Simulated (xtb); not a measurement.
## Geometry relaxation of GeNH3O (part 1 of 2)

GeNH3O, computed with GFN1-xTB (xtb 6.7.1).

The geometry comes from this level: GFN2-xTB.

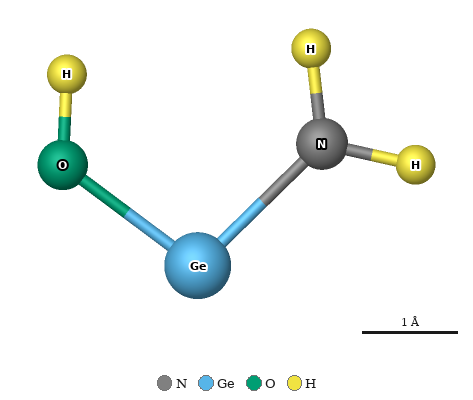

Fig. 1: The starting structure (ball-and-stick view, seen on its broad side). Sticks mark near contacts.

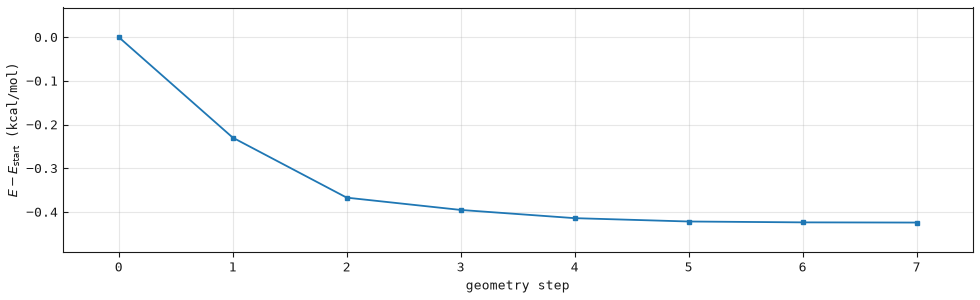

Fig. 2: Progress of the relaxation, step by step (steps are counted from 0).

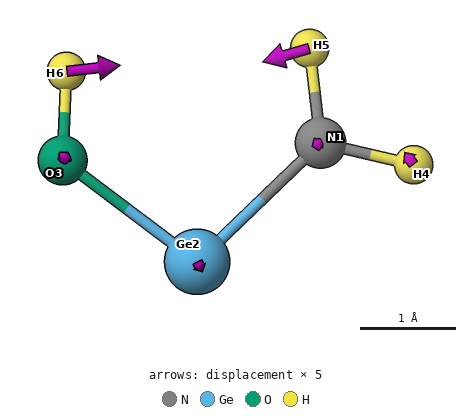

Fig. 3: The starting structure with the displacements as pink arrows, magnified 5 times (ball-and-stick view, seen at a tilt). The two geometries are laid on each other by the best rigid fit. The energy falls by 0.42 kcal/mol in 7 geometry steps. H6 moves most after the best rigid fit: 0.12 Å. By element the largest moves are H 0.12 Å, O 0.03 Å, Ge 0.03 Å, N 0.02 Å. Among the contacts that change: Ge2–O3 1.773 → 1.798 Å, N1–Ge2 1.833 → 1.820 Å, N1–H4 1.008 → 1.001 Å. Among the angles that change: Ge2–O3–H6 124.1° → 119.1°, Ge2–N1–H5 127.8° → 124.2°, H4–N1–H5 109.1° → 111.8°. (Atoms are counted from 1 in the order of the input.)

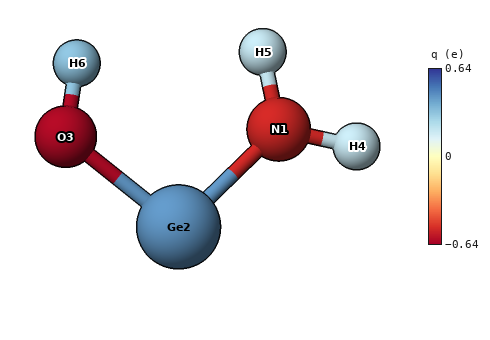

Fig. 4: Mulliken charges, as the colour of each atom (ball-and-stick view, seen at a tilt; atoms are numbered from 1 in the order of the input). By element: N −0.53, Ge +0.43, O −0.61 and H +0.19 to +0.32 e.

The input that produced these results follows, with the program's output.

### Input file (struc.xyz)
```
6

N     -0.796200     0.047590    -0.563190
Ge     0.565410    -1.155820    -0.322690
O      1.481050    -0.287460     0.922730
H     -1.542260    -0.092830    -1.226380
H     -0.922260     0.939740    -0.106870
H      1.214260     0.548780     1.296400
```

### File .CHRG
```
0
```

### File .UHF
```
0
```

Run as:
```bash
xtb --opt tight --gfn 1 -- struc.xyz > struc.out 2> xtb.err
```

### What the program printed
```
* xtb version 6.7.1
   ID    Z sym.   atoms
    1    7 N      1
    2   32 Ge     2
    3    8 O      3
    4    1 H      4-6

           -------------------------------------------------
          |                Calculation Setup                |
           -------------------------------------------------

          program call               : xtb --opt tight --gfn 1 -- struc.xyz
          coordinate file            : struc.xyz
          omp threads                :                     1

           -------------------------------------------------
          |                 G F N 1 - x T B                 |
           -------------------------------------------------

      * Hamiltonian:
        H0-scaling (s, p, d)           1.850000    2.250000    2.000000
        zeta-weighting                 0.000000
      * Dispersion:
        s8                             2.400000
        a1                             0.630000
        a2                             5.000000
        s9                             0.000000
      * Repulsion:
        kExp                           1.500000
        rExp                           1.000000
      * Coulomb:
        alpha                          2.000000
        third order                    atomic
        anisotropic                    false
      * Halogen bond correction:
        rad-scale                      1.300000
        damping                        0.440000

          ...................................................
          :                      SETUP                      :
          :.................................................:
          :  # basis functions                  24          :
          :  # atomic orbitals                  23          :
          :  # shells                           13          :
          :  # electrons                        18          :
          :  # halogen bonds                     0          :
          :  max. iterations                   250          :
          :  Hamiltonian                  GFN1-xTB          :
          :  restarted?                      false          :
          :  GBSA solvation                  false          :
          :  PC potential                    false          :
          :  electronic temp.          300.0000000     K    :
          :  accuracy                    1.0000000          :
          :  -> integral cutoff          0.2500000E+02      :
          :  -> integral neglect         0.1000000E-07      :
          :  -> SCF convergence          0.1000000E-05 Eh   :
          :  -> wf. convergence          0.2000000E-04 e    :
          :  Broyden damping             0.4000000          :
          :  net charge                          0          :
          :  unpaired electrons                  0          :
          ...................................................

 iter      E             dE          RMSdq      gap      omega  full diag
   1    -11.1790769 -0.111791E+02  0.507E+00    2.88       0.0  T
   2    -11.2245007 -0.454238E-01  0.425E+00    3.69       1.0  T
   3    -11.2589238 -0.344231E-01  0.224E+00    3.79       1.0  T
   4    -11.2579040  0.101976E-02  0.441E-01    3.61       1.0  T
   5    -11.2591593 -0.125527E-02  0.944E-02    3.72       1.0  T
   6    -11.2591743 -0.150770E-04  0.591E-02    3.73       1.0  T
   7    -11.2591983 -0.239996E-04  0.126E-02    3.73       3.2  T
   8    -11.2591997 -0.130791E-05  0.360E-03    3.73      11.3  T
   9    -11.2591997 -0.850364E-07  0.757E-04    3.73      53.9  T
  10    -11.2591997 -0.409339E-08  0.504E-05    3.73     809.9  T
  11    -11.2591997 -0.136442E-10  0.165E-05    3.73    2474.4  T

   *** convergence criteria satisfied after 11 iterations ***

         #    Occupation            Energy/Eh            Energy/eV
      -------------------------------------------------------------
         1        2.0000           -0.7207878             -19.6136
       ...           ...                  ...                  ...
         3        2.0000           -0.5832517             -15.8711
         4        2.0000           -0.5300659             -14.4238
         5        2.0000           -0.5253601             -14.2958
         6        2.0000           -0.4826225             -13.1328
         7        2.0000           -0.4654601             -12.6658
         8        2.0000           -0.3957835             -10.7698
         9        2.0000           -0.3921117             -10.6699 (HOMO)
        10                         -0.2550277              -6.9397 (LUMO)
        11                         -0.1320140              -3.5923
        12                         -0.1249521              -3.4001
        13                         -0.1143697              -3.1122
        14                         -0.0968030              -2.6341
       ...                                ...                  ...
        23                          0.5548189              15.0974
      -------------------------------------------------------------
                  HL-Gap            0.1370839 Eh            3.7302 eV
             Fermi-level           -0.3235697 Eh           -8.8048 eV

 SCC (total)                   0 d,  0 h,  0 min,  0.003 sec
 SCC setup                      ...        0 min,  0.000 sec (  1.752%)
 Dispersion                     ...        0 min,  0.000 sec (  0.719%)
 classical contributions        ...        0 min,  0.000 sec (  0.323%)
 integral evaluation            ...        0 min,  0.001 sec ( 23.289%)
 iterations                     ...        0 min,  0.001 sec ( 32.890%)
 molecular gradient             ...        0 min,  0.001 sec ( 38.651%)
 printout                       ...        0 min,  0.000 sec (  2.182%)

         :::::::::::::::::::::::::::::::::::::::::::::::::::::
         ::                     SUMMARY                     ::
         :::::::::::::::::::::::::::::::::::::::::::::::::::::
         :: total energy             -11.191038757972 Eh    ::
         :: gradient norm              0.014236002860 Eh/a0 ::
         :: HOMO-LUMO gap              3.730243738204 eV    ::
         ::.................................................::
         :: SCC energy               -11.259199743927 Eh    ::
         :: -> electrostatic           0.073514295118 Eh    ::
         :: repulsion energy           0.069484571267 Eh    ::
         :: dispersion energy         -0.001323585312 Eh    ::
         :: halogen bond corr.         0.000000000000 Eh    ::
         :: add. restraining           0.000000000000 Eh    ::
         :: total charge              -0.000000000000 e     ::
         :::::::::::::::::::::::::::::::::::::::::::::::::::::

      -----------------------------------------------------------
     |                   =====================                   |
     |                        A N C O P T                        |
     |                   =====================                   |
     |               Approximate Normal Coordinate               |
     |                Rational Function Optimizer                |
      -----------------------------------------------------------
      -----------------------------------------------------------
     |                   =====================                   |
     |                        A N C O P T                        |
     |                   =====================                   |
     |               Approximate Normal Coordinate               |
     |                Rational Function Optimizer                |
      -----------------------------------------------------------

          ...................................................
          :                      SETUP                      :
          :.................................................:
          :   optimization level             tight          :
          :   max. optcycles                   200          :
          :   ANC micro-cycles                  20          :
          :   degrees of freedom                12          :
          :.................................................:
          :   RF solver                   davidson          :
          :   write xtbopt.log                true          :
          :   linear?                        false          :
          :   energy convergence         0.1000000E-05 Eh   :
          :   grad. convergence          0.8000000E-03 Eh/α :
          :   maxmium RF displ.          1.0000000          :
          :   Hlow (freq-cutoff)         0.1000000E-01      :
          :   Hmax (freq-cutoff)         5.0000000          :
          :   S6 in model hess.         20.0000000          :
          ...................................................

generating ANC from exact Hessian ...
Using Lindh-Hessian (1995)
 Shifting diagonal of input Hessian by    4.4052625642975593E-003
 Lowest  eigenvalues of input Hessian
    0.000000    0.000000    0.000000    0.000000    0.000000    0.000000
    0.010000    0.014747    0.019280    0.032426    0.089149    0.166651
    0.245163    0.448962    0.791644    1.336395    1.369254    1.443098
 Highest eigenvalues
    0.245163    0.448962    0.791644    1.336395    1.369254    1.443098

........................................................................
.............................. CYCLE    1 ..............................
........................................................................

 iter      E             dE          RMSdq      gap      omega  full diag
   1    -11.2591997 -0.112592E+02  0.237E-07    3.73       0.0  T
   2    -11.2591997 -0.532907E-14  0.832E-08    3.73  100000.0  T
   3    -11.2591997  0.142109E-13  0.545E-08    3.73  100000.0  T
     SCC iter.                  ...        0 min,  0.000 sec
     gradient                   ...        0 min,  0.001 sec
 * total energy  :   -11.1910388 Eh     change       -0.1795897E-11 Eh
   gradient norm :     0.0142360 Eh/α   predicted     0.0000000E+00 (-100.00%)
   displ. norm   :     0.1144466 α      lambda       -0.5019556E-03
   maximum displ.:     0.1083296 α      in ANC's #2, #1, #7, ...

........................................................................
.............................. CYCLE    2 ..............................
........................................................................

 iter      E             dE          RMSdq      gap      omega  full diag
   1    -11.2610355 -0.112610E+02  0.244E-02    3.74       0.0  T
   2    -11.2610421 -0.653884E-05  0.180E-02    3.74       2.3  T
   3    -11.2610424 -0.297475E-06  0.987E-03    3.74       4.1  T
   4    -11.2610423  0.362427E-07  0.417E-03    3.74       9.8  T
   5    -11.2610424 -0.540132E-07  0.121E-03    3.74      33.7  T
   6    -11.2610424 -0.749130E-08  0.170E-04    3.74     240.4  T
   7    -11.2610424 -0.926317E-10  0.431E-06    3.74    9471.4  T
     SCC iter.                  ...        0 min,  0.001 sec
     gradient                   ...        0 min,  0.002 sec
 * total energy  :   -11.1914051 Eh     change       -0.3663805E-03 Eh
   gradient norm :     0.0083792 Eh/α   predicted    -0.2542644E-03 ( -30.60%)
   displ. norm   :     0.1038385 α      lambda       -0.3645021E-03
   maximum displ.:     0.0865799 α      in ANC's #2, #7, #5, ...

........................................................................
.............................. CYCLE    3 ..............................
........................................................................

 iter      E             dE          RMSdq      gap      omega  full diag
   1    -11.2623677 -0.112624E+02  0.302E-02    3.73       0.0  T
   2    -11.2623796 -0.119555E-04  0.252E-02    3.73       1.6  T
   3    -11.2623812 -0.151581E-05  0.133E-02    3.73       3.1  T
   4    -11.2623811  0.103337E-06  0.677E-03    3.73       6.0  T
   5    -11.2623812 -0.174043E-06  0.103E-03    3.73      39.5  T
   6    -11.2623812 -0.257037E-08  0.247E-04    3.73     165.4  T
   7    -11.2623812 -0.283061E-09  0.103E-05    3.73    3955.5  T
   8    -11.2623812 -0.355271E-12  0.245E-06    3.73   16646.3  T
     SCC iter.                  ...        0 min,  0.001 sec
     gradient                   ...        0 min,  0.001 sec
 * total energy  :   -11.1916241 Eh     change       -0.2189311E-03 Eh
   gradient norm :     0.0038976 Eh/α   predicted    -0.1842182E-03 ( -15.86%)
   displ. norm   :     0.0449260 α      lambda       -0.6199675E-04
   maximum displ.:     0.0383571 α      in ANC's #2, #7, #5, ...

........................................................................
.............................. CYCLE    4 ..............................
........................................................................

 iter      E             dE          RMSdq      gap      omega  full diag
   1    -11.2621891 -0.112622E+02  0.128E-02    3.72       0.0  T
   2    -11.2621903 -0.122941E-05  0.966E-03    3.72       4.2  T
   3    -11.2621906 -0.270808E-06  0.419E-03    3.72       9.7  T
   4    -11.2621906 -0.556302E-08  0.178E-03    3.72      23.0  T
   5    -11.2621906 -0.506255E-08  0.835E-04    3.72      48.9  T
   6    -11.2621906 -0.265278E-08  0.859E-05    3.72     475.1  T
   7    -11.2621906 -0.253593E-10  0.388E-06    3.72   10520.5  T
     SCC iter.                  ...        0 min,  0.001 sec
     gradient                   ...        0 min,  0.002 sec
 * total energy  :   -11.1916689 Eh     change       -0.4482378E-04 Eh
   gradient norm :     0.0024558 Eh/α   predicted    -0.3106085E-04 ( -30.70%)
   displ. norm   :     0.0440376 α      lambda       -0.4611883E-04
   maximum displ.:     0.0358959 α      in ANC's #2, #6, #7, ...
```

The xtb run behind this (6 atoms in its input) took 0.06 s of wall time on one thread of Intel Xeon 6975P-C (Granite Rapids). The host was shared with other jobs, which can slow a run.
